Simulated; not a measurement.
# Hf on the Al site in AlN: how the atoms around it move

Hf on the Al site in AlN, a crystal with space group F4̄3m: charge state −1, in a supercell of 54 atoms whose total spin moment was set to 2 μB. The atoms were relaxed with r²SCAN.

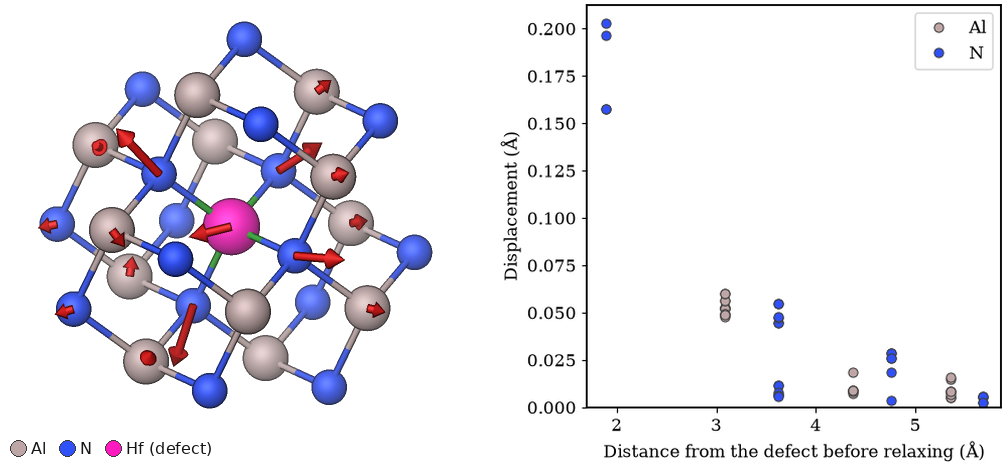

Left: the surroundings of the defect before relaxing, with arrows 7 times as long as the displacements. Right: how far each other atom moves.

The nearest neighbours of the Hf atom are four N. Their distance from it grows from 1.89 to 2.07 Å on average. They don't all do so alike: afterwards they lie between 2.02 and 2.11 Å away. Hf itself leaves the site's centre by 0.12 Å. The largest displacement of another atom is 0.20 Å; beyond 4.6 Å, half the shortest distance between a defect and its periodic image, no atom moves by more than 0.03 Å.

Measured cost: 2.6 min on 4 threads of Intel Xeon Platinum 8259CL at 2.50GHz (Skylake/Cascade Lake), shared host (relaxation of atoms, r2SCAN, spin-polarised, HfAl26N27, 54 atoms, charge -1, k-mesh 1×1×1, cutoff 500 eV).
